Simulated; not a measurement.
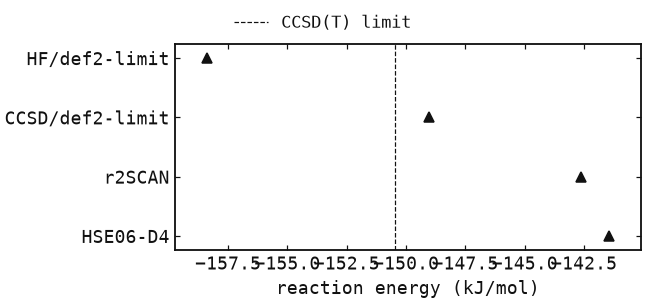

Electronic reaction energy of B₂SiH₅F (FBB[SiH3]) + CH₆OSi (C[SiH2]O) → CH₉BOSi₂ (C[SiH2]OB[SiH3]) + BH₂F (BF) (SMILES in brackets) at several levels (functionals in def2-TZVPP unless a basis is named), isolated molecules at PBE0-D4 triple-zeta geometries, minima by their frequencies, no zero-point or thermal terms. The line is frozen-core CCSD(T) at the basis limit (MP2 extrapolated from triple and quadruple zeta, plus CCSD(T) less MP2 in a smaller set). No dispersion term is added to r2SCAN.

Q: Which level comes closest to the line (CCSD(T) limit), and which misses most?

A: Closest CCSD/def2-limit (−149.0 kJ/mol), against −150.5 kJ/mol; farthest HSE06-D4 (−141.5 kJ/mol).

Q: Give the values.

A:
```csv
level,kJ/mol,less CCSD(T) limit
HF/def2-limit,−158.4,−7.9
CCSD/def2-limit,−149.0,1.5
r2SCAN,−142.6,7.8
HSE06-D4,−141.5,9.0
CCSD(T) limit,−150.5,0.0
```

Note: one conformer of each flexible molecule.
